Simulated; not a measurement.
# SnSe seen along its three axes

SnSe (space group P6₃mc, No. 186), with a = 5.023 Å and c = 5.993 Å. The picture shows the structure after relaxing cell and atoms with PBEsol.

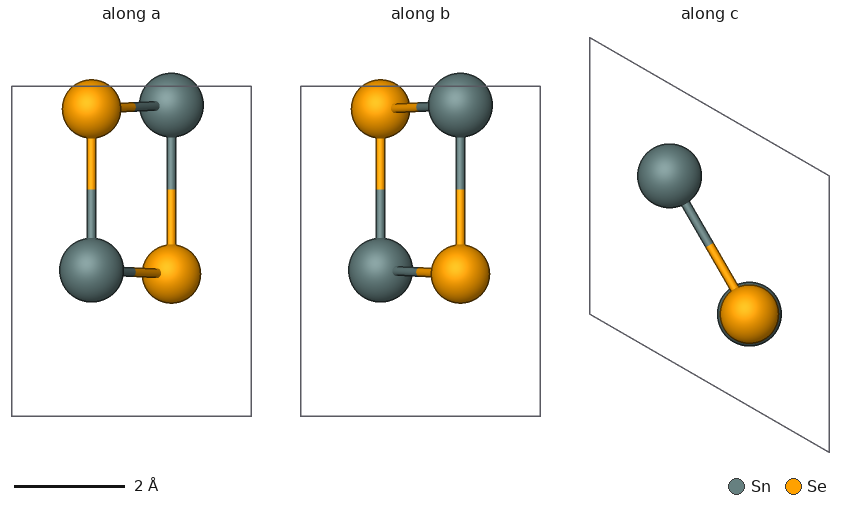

Down c the outline of the cell is a rhombus with angles of 60° and 120°, 5.02 Å on a side. The other two views show the cell's height c = 5.99 Å.

Atoms that lie behind one another merge in such a view: the 4 balls drawn show at 4 places down a, 4 places down b and 2 places down c.

This arrangement was built for the calculation; it isn't taken from a measured crystal.

The run (cell relaxation, PBEsol, SnSe, 4 atoms, k-mesh 9×9×6, cutoff 420 eV) took 84 s on 4 threads of Arm Neoverse N1, shared host.
